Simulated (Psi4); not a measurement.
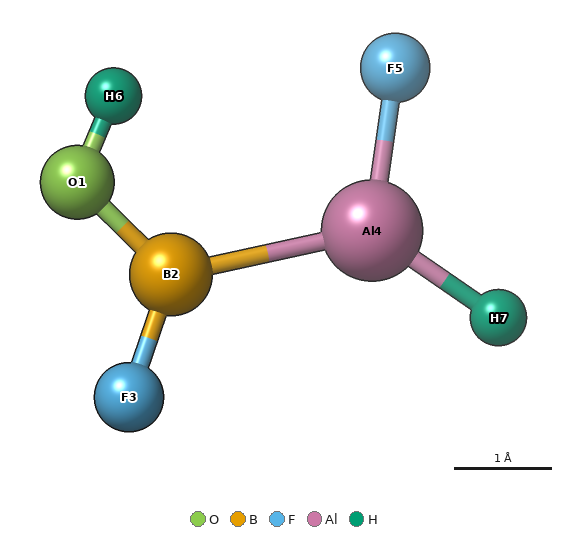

Fig. 1: The structure as given in the input (ball-and-stick view, seen on its broad side; atoms are numbered from 1 in the order of the input). Sticks mark near contacts.

Run report: AlBH2OF2, frequency calculation

AlBH2OF2, SMILES O[B](F)[AlH][F], computed with BLYP/cc-pVDZ, RKS (Psi4 1.11).

The geometry was optimised with BLYP/cc-pVDZ.

## Input (albf2h2o_ase.py)
```python
import numpy as np
from ase.calculators.psi4 import Psi4
from ase import Atoms
from ase.vibrations import Vibrations

a = Atoms(['O', 'B', 'F', 'Al', 'F', 'H', 'H'], positions=[
    [0.465053, -0.165038, 1.786920],
    [0.512329, -0.676580, 0.519574],
    [1.183640, -1.848920, 0.387099],
    [-0.406673, 0.290956, -1.170119],
    [-1.174241, 1.750997, -0.692521],
    [-0.031015, 0.678603, 1.817590],
    [-0.503131, -0.081758, -2.720774],
])
calc = Psi4(atoms=a, method='blyp', basis='cc-pVDZ', memory='1600MB', num_threads=1, charge=0, multiplicity=1, label='albf2h2o', reference='rks')
a.calc = calc

vib = Vibrations(a, delta=0.02)
vib.run()
vib.summary()
```

Hardware: 1 thread of AMD EPYC (Zen 5), 32 GiB of memory available, shared host.

Launched with:
```bash
python albf2h2o_ase.py
```

## Output
```
gradient() will perform analytic gradient computation.

   => Loading Basis Set <=

    Name: CC-PVDZ
    Role: ORBITAL
    Keyword: BASIS

         ---------------------------------------------------------
                                   SCF
                              RKS Reference
                        1 Threads,   1525 MiB Core
         ---------------------------------------------------------

  ==> Geometry <==

    Molecular point group: c1
    Full point group: C1

    Geometry (in Angstrom), charge = 0, multiplicity = 1:

       Center              X                  Y                   Z               Mass
    ------------   -----------------  -----------------  -----------------  -----------------
         O            0.446473429108    -0.127836556119     1.829074571407    15.994914619570
         B            0.493749429108    -0.639378556119     0.561728571407    11.009305360000
         F            1.165060429108    -1.811718556119     0.429253571407    18.998403162730
         AL          -0.425252570892     0.328157443881    -1.127964428593    26.981538530000
         F           -1.192820570892     1.788198443881    -0.650366428593    18.998403162730
         H           -0.049594570892     0.715804443881     1.859744571407     1.007825032230
         H           -0.521710570892    -0.044556556119    -2.658619428593     1.007825032230

  Running in c1 symmetry.

  Rotational constants: A =      0.23803  B =      0.07090  C =      0.05463 [cm^-1]
  Rotational constants: A =   7135.98566  B =   2125.39387  C =   1637.63893 [MHz]
  Nuclear repulsion =  187.327094083663354

  Charge       = 0
  Multiplicity = 1
  Electrons    = 46
  Nalpha       = 23
  Nbeta        = 23

  ==> Algorithm <==

  SCF Algorithm Type is DF.
  DIIS enabled.
  MOM disabled.
  Fractional occupation disabled.
  Guess Type is SAD.
  Energy threshold   = 1.00e-08
  Density threshold  = 1.00e-08
  Integral threshold = 1.00e-12

  ==> Primary Basis <==

  Basis Set: CC-PVDZ
    Blend: CC-PVDZ
    Number of shells: 38
    Number of basis functions: 84
    Number of Cartesian functions: 89
    Spherical Harmonics?: true
    Max angular momentum: 2

  ==> DFT Potential <==

   => LibXC <=

    Version 7.1.2

   => Composite Functional: BLYP <=

    BLYP GGA Exchange-Correlation Functional

    Deriv               =              1
    GGA                 =           TRUE
    Meta                =          FALSE

    Exchange Hybrid     =          FALSE
    MP2 Hybrid          =          FALSE

   => Exchange Functionals <=

    1.0000     XC_GGA_X_B88

   => Correlation Functionals <=

    1.0000     XC_GGA_C_LYP

   => LibXC Density Thresholds  <==

    XC_GGA_C_LYP:  1.00E-14
    XC_GGA_X_B88:  1.00E-15

   => Molecular Quadrature <=

    Radial Scheme          =       TREUTLER
    Pruning Scheme         =           NONE
    Nuclear Scheme         =       TREUTLER

    Blocking Scheme        =         OCTREE
    BS radius alpha        =              1
    Pruning alpha          =              1
    Radial Points          =             75
    Spherical Points       =            302
    Total Points           =         152265
    Total Blocks           =           1230
    Max Points             =            256
    Max Functions          =             84
    Weights Tolerance      =       1.00E-15

   => Loading Basis Set <=

    Name: (CC-PVDZ AUX)
    Role: JKFIT
    Keyword: DF_BASIS_SCF

  ==> Integral Setup <==

  DFHelper Memory: AOs need 0.025 GiB; user supplied 0.838 GiB.
  SCF_SUBTYPE=INCORE selected. In-core MEM_DF algorithm will be used.
  Using in-core AOs.

  ==> MemDFJK: Density-Fitted J/K Matrices <==

    J tasked:                   Yes
    K tasked:                    No
    wK tasked:                   No
    Memory [MiB]:               858
    Algorithm:                 Core
    Schwarz Cutoff:           1E-12
    Mask sparsity (%):       4.2234
    Fitting Condition:        1E-10

   => Auxiliary Basis Set <=

  Basis Set: (CC-PVDZ AUX)
    Blend: CC-PVDZ-JKFIT
    Number of shells: 150
    Number of basis functions: 438
    Number of Cartesian functions: 504
    Spherical Harmonics?: true
    Max angular momentum: 3

  Cached 100.0% of DFT collocation blocks in 0.279 [GiB].

  Minimum eigenvalue in the overlap matrix is 1.0903375203E-02.
  Reciprocal condition number of the overlap matrix is 2.5429962057E-03.
    Using symmetric orthogonalization.

  ==> Pre-Iterations <==

  SCF Guess: Superposition of Atomic Densities via on-the-fly atomic UHF (no occupation information).

   -------------------------
    Irrep   Nso     Nmo
   -------------------------
     A         84      84
   -------------------------
    Total      84      84
   -------------------------

  ==> Iterations <==

                           Total Energy        Delta E     RMS |[F,P]|

   @DF-RKS iter SAD:  -542.74577114652652   -5.42746e+02   0.00000e+00
   @DF-RKS iter   1:  -543.24652454511727   -5.00753e-01   1.01325e-02 DIIS/ADIIS
   @DF-RKS iter   2:  -541.78088973544379    1.46563e+00   2.42047e-02 DIIS/ADIIS
   @DF-RKS iter   3:  -543.48712306780317   -1.70623e+00   3.18806e-03 DIIS/ADIIS
   @DF-RKS iter   4:  -543.51251587162790   -2.53928e-02   2.10800e-03 DIIS/ADIIS
   @DF-RKS iter   5:  -543.52254744691595   -1.00316e-02   5.87160e-04 DIIS/ADIIS
   @DF-RKS iter   6:  -543.52350038337863   -9.52936e-04   1.66050e-04 DIIS/ADIIS
   @DF-RKS iter   7:  -543.52360063196716   -1.00249e-04   6.21302e-05 DIIS
   @DF-RKS iter   8:  -543.52360881580250   -8.18384e-06   2.03126e-05 DIIS
   @DF-RKS iter   9:  -543.52361012656479   -1.31076e-06   2.55346e-06 DIIS
   @DF-RKS iter  10:  -543.52361016212535   -3.55606e-08   3.87211e-07 DIIS
   @DF-RKS iter  11:  -543.52361016274517   -6.19821e-10   4.73108e-08 DIIS
   @DF-RKS iter  12:  -543.52361016275290   -7.73070e-12   7.30796e-09 DIIS
  Energy and wave function converged.

  ==> Post-Iterations <==

   Electrons on quadrature grid:
      Ntotal   =   45.9999918843 ; deviation = -8.116e-06

    Orbital Energies [Eh]
    ---------------------

    Doubly Occupied:

       1A    -55.485574     2A    -24.303531     3A    -24.264628
       4A    -18.829038     5A     -6.612394     6A     -3.960957
       7A     -2.576495     8A     -2.570722     9A     -2.566772
      10A     -1.089232    11A     -1.020621    12A     -0.946254
      13A     -0.520011    14A     -0.448285    15A     -0.406465
      16A     -0.385738    17A     -0.372681    18A     -0.350524
      19A     -0.328019    20A     -0.327436    21A     -0.308893
      22A     -0.308861    23A     -0.236020

    Virtual:

      24A     -0.099028    25A     -0.019877    26A      0.007329
      27A      0.008827    28A      0.023918    29A      0.102152
      30A      0.130864    31A      0.146169    32A      0.187834
      33A      0.215157    34A      0.249602    35A      0.270210
      36A      0.278112    37A      0.289853    38A      0.303472
      39A      0.312008    40A      0.347127    41A      0.420969
      42A      0.447436    43A      0.525585    44A      0.546604
      45A      0.570499    46A      0.724383    47A      0.772871
      48A      0.799790    49A      0.887219    50A      0.917827
      51A      0.919101    52A      0.999922    53A      1.106350
      54A      1.140977    55A      1.205595    56A      1.213772
      57A      1.245736    58A      1.274462    59A      1.284889
      60A      1.318208    61A      1.382964    62A      1.420372
      63A      1.493388    64A      1.575435    65A      1.782736
      66A      1.816271    67A      2.003978    68A      2.182872
      69A      2.212953    70A      2.700864    71A      2.800463
      72A      2.878954    73A      3.073751    74A      3.464318
      75A      3.489116    76A      3.506001    77A      3.506528
      78A      3.520188    79A      3.525112    80A      3.565656
      81A      3.598132    82A      3.628815    83A      3.781845
      84A      3.920963

    Final Occupation by Irrep:
              A
    DOCC [    23 ]
    NA   [    23 ]
    NB   [    23 ]

  @DF-RKS Final Energy:  -543.52361016275290

   => Energetics <=

    Nuclear Repulsion Energy =            187.3270940836633542
    One-Electron Energy =               -1127.2572729681901365
    Two-Electron Energy =                 449.4239017149803885
    DFT Exchange-Correlation Energy =     -53.0173329932065229
    Empirical Dispersion Energy =           0.0000000000000000
    VV10 Nonlocal Energy =                  0.0000000000000000
    Total Energy =                       -543.5236101627529024

Computation Completed

Properties will be evaluated at   0.000000,   0.000000,   0.000000 [a0]

Properties computed using the SCF density matrix

 Multipole Moments:

 ------------------------------------------------------------------------------------
     Multipole            Electronic (a.u.)      Nuclear  (a.u.)        Total (a.u.)
 ------------------------------------------------------------------------------------

 L = 1.  Multiply by 2.5417464519 to convert [e a0] to [Debye]
 Dipole X            :          0.4948825           -0.5837274           -0.0888449
 Dipole Y            :         -0.8041744            0.9562551            0.1520807
 Dipole Z            :          0.0277705           -0.0211436            0.0066268
 Magnitude           :                                                    0.1762551

 ------------------------------------------------------------------------------------

	total time  =          3 seconds =       0.05 minutes

         ------------------------------------------------------------
                                   SCF GRAD
         ------------------------------------------------------------

  ==> Geometry <==

    Molecular point group: c1
    Full point group: C1

    Geometry (in Angstrom), charge = 0, multiplicity = 1:

       Center              X                  Y                   Z               Mass
    ------------   -----------------  -----------------  -----------------  -----------------
         O            0.446473429108    -0.127836556119     1.829074571407    15.994914619570
         B            0.493749429108    -0.639378556119     0.561728571407    11.009305360000
         F            1.165060429108    -1.811718556119     0.429253571407    18.998403162730
         AL          -0.425252570892     0.328157443881    -1.127964428593    26.981538530000
         F           -1.192820570892     1.788198443881    -0.650366428593    18.998403162730
         H           -0.049594570892     0.715804443881     1.859744571407     1.007825032230
         H           -0.521710570892    -0.044556556119    -2.658619428593     1.007825032230

  Nuclear repulsion =  187.327094083663354

  ==> Basis Set <==

  Basis Set: CC-PVDZ
    Blend: CC-PVDZ
    Number of shells: 38
    Number of basis functions: 84
    Number of Cartesian functions: 89
    Spherical Harmonics?: true
    Max angular momentum: 2

  ==> DFJKGrad: Density-Fitted SCF Gradients <==

    Gradient:                    1
    J tasked:                  Yes
    K tasked:                   No
    wK tasked:                  No
    Integrals threads:           1
    Memory [MiB]:             1144
    Schwarz Cutoff:          1E-12
    Fitting Condition:       1E-10

   => Auxiliary Basis Set <=

  Basis Set: (CC-PVDZ AUX)
    Blend: CC-PVDZ-JKFIT
    Number of shells: 150
    Number of basis functions: 438
    Number of Cartesian functions: 504
    Spherical Harmonics?: true
    Max angular momentum: 3

  ==> DFT Potential <==

   => LibXC <=

    Version 7.1.2

   => Composite Functional: BLYP <=

    BLYP GGA Exchange-Correlation Functional

    Deriv               =              1
    GGA                 =           TRUE
    Meta                =          FALSE

    Exchange Hybrid     =          FALSE
    MP2 Hybrid          =          FALSE

   => Exchange Functionals <=

    1.0000     XC_GGA_X_B88

   => Correlation Functionals <=

    1.0000     XC_GGA_C_LYP

   => LibXC Density Thresholds  <==

    XC_GGA_C_LYP:  1.00E-14
    XC_GGA_X_B88:  1.00E-15

   => Molecular Quadrature <=

    Radial Scheme          =       TREUTLER
    Pruning Scheme         =           NONE
    Nuclear Scheme         =       TREUTLER

    Blocking Scheme        =         OCTREE
    BS radius alpha        =              1
    Pruning alpha          =              1
    Radial Points          =             75
    Spherical Points       =            302
    Total Points           =         152265
    Total Blocks           =           1230
    Max Points             =            256
    Max Functions          =             84
    Weights Tolerance      =       1.00E-15

  -Total Gradient:
     Atom            X                  Y                   Z
    ------   -----------------  -----------------  -----------------
       1       -0.000043936638     0.000058615259    -0.000112803319
       2        0.000077389327    -0.000138519298     0.000258796321
       3       -0.000071163499    -0.000128486327    -0.000798435661
       4       -0.000656638582    -0.000326439789    -0.004621462018
       5        0.000434020056    -0.000769469130    -0.000012430791
       6       -0.000209864022     0.000439413323     0.000305256740
       7        0.000390457868     0.000866755905     0.004588517764

	total time  =          0 seconds =       0.00 minutes
```

## Standard output
```
---------------------
  #    meV     cm^-1
---------------------
  0    2.0i     16.3i
  1    1.5i     12.1i
  2    1.0i      8.1i
  3    0.4i      2.9i
  4    0.2       1.9
  5    1.7      13.5
  6    6.8      54.7
  7    8.3      67.2
  8   30.7     247.4
  9   41.2     332.4
 10   43.2     348.6
 11   63.0     508.3
 12   68.5     552.9
 13   75.6     609.8
 14   77.5     624.9
 15   97.1     783.3
 16  120.1     968.5
 17  148.3    1195.9
 18  164.1    1323.9
 19  229.7    1852.8
 20  452.7    3651.6
---------------------
Zero-point energy: 0.814 eV
```

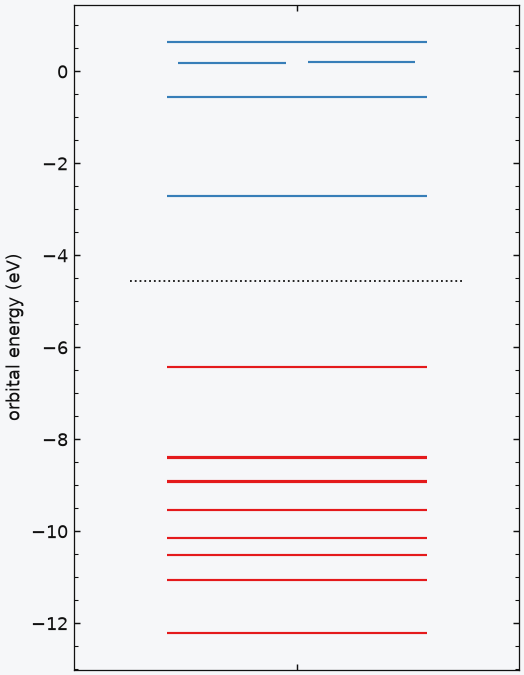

Fig. 2: Orbital energies near the frontier; the dotted line parts filled from empty levels, and levels within 0.02 eV of each other stand side by side. Highest filled −6.43 eV, lowest empty −2.70 eV, 3.73 eV apart.

## Summary

| quantity | value |
| --- | --- |
| outcome | converged |
| total energy | −543.523694 hartree |
| basis functions | 84 |
| HOMO | −6.43 eV |
| LUMO | −2.70 eV |
| dipole moment | 0.45 D |
| wall time | 2.6 min |
| peak memory | 1.5 GiB |
